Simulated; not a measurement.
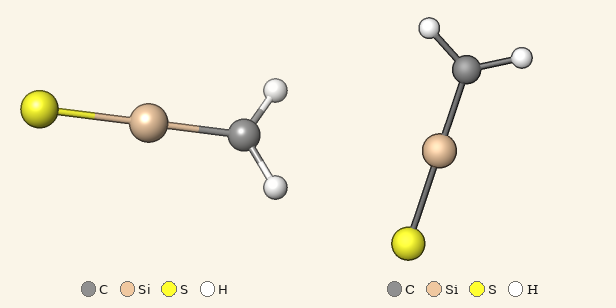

Two views of one molecule.

Question: What is the molecular formula?

Answer: CH₂SSi, 5 atoms: 1 carbon, 2 hydrogen, 1 sulfur and 1 silicon.

Question: Count the bonded pairs by element.

Answer: 2 C–H, 1 C–Si, 1 S–Si. Sticks follow a distance rule.

The parts below concern this one geometry. Atoms keep their numbers from picture to picture. The computed structure is the end point of a PBE0-D4/def2-TZVP optimisation. No frequency run is at hand to confirm it as a minimum.

## Geometry

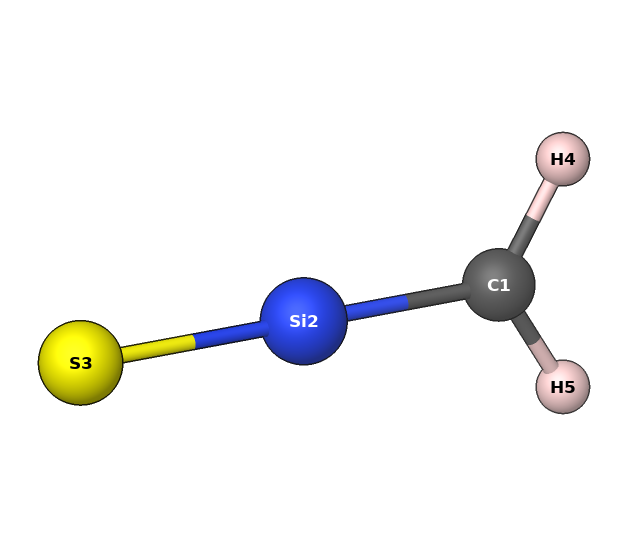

No frequency run is at hand to confirm it as a minimum.

Question: What is the geometry at Si2?

Answer: Si2 has 2 neighbours (C1 at 1.68, S3 at 1.92 Å); the arrangement is linear.

Question: What is the geometry at C1?

Answer: C1 has 3 neighbours (Si2 at 1.68, H4 at 1.08, H5 at 1.08 Å); the arrangement is trigonal planar.

## Electronic properties

No frequency run is at hand to confirm it as a minimum. Method: RKS PBE0-D4/def2-TZVPP.

Predict the main results.

- HOMO energy (Kohn–Sham orbital): −6.72 eV
- LUMO energy (Kohn–Sham orbital): −2.05 eV
- HOMO–LUMO gap: 4.67 eV

## Charges

The questions are on Mulliken charges. No frequency run is at hand to confirm it as a minimum. Method: RKS PBE0-D4/def2-TZVP.

Question: Which atom carries the highest charge (most positive or least negative)?

Answer: Si2 (0.36 e).

Question: And the lowest?

Answer: C1 (−0.49 e).

List the Mulliken charges.

| atom | value (e) |
| --- | --- |
| C1 | −0.49 |
| Si2 | 0.36 |
| S3 | −0.21 |
| H4 | 0.17 |
| H5 | 0.17 |

## Dipole moment

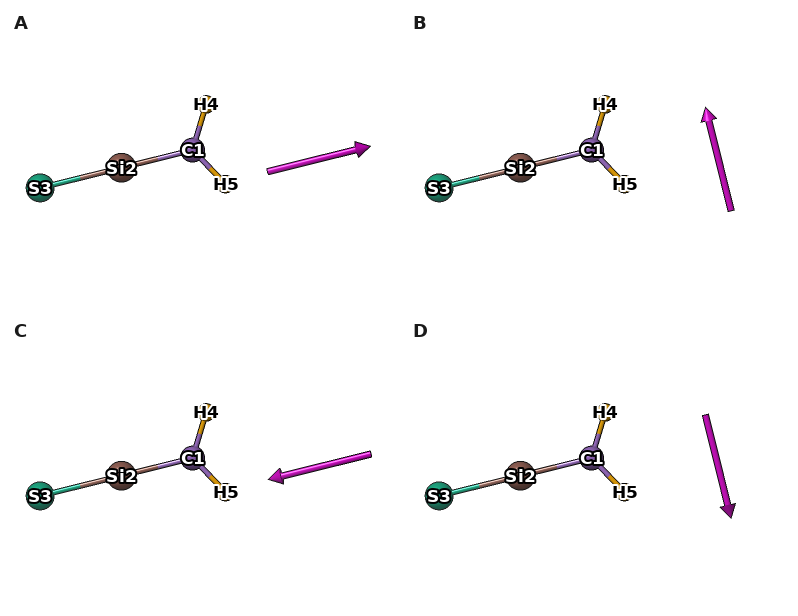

The same molecule four times, each with an arrow. No frequency run is at hand to confirm it as a minimum. Level of theory: RKS PBE0-D4/def2-TZVP.

Question: Which arrow points along the dipole moment, from the negative to the positive end?

Answer: A. The dipole moment is 1.20 D; it points from the side of S3 to the side of H4, H5 (the outermost atoms at the two ends).

Mulliken values depend strongly on the basis set and can even reverse the polarity of a bond.

Wall-clock times with 5 atoms in the input: PBE0-D4/def2-TZVPP, 1.6 s; PBE0-D4/def2-TZVP, 10 s. They ran on 2 threads of Arm Neoverse V1. Launch command: `dft run in.yaml --threads 2 --pin off --events-out ev --progress --plain --max-ram 4352MiB`. This isn't a like-for-like benchmark. The hosts were shared with other jobs. The program was a development build.
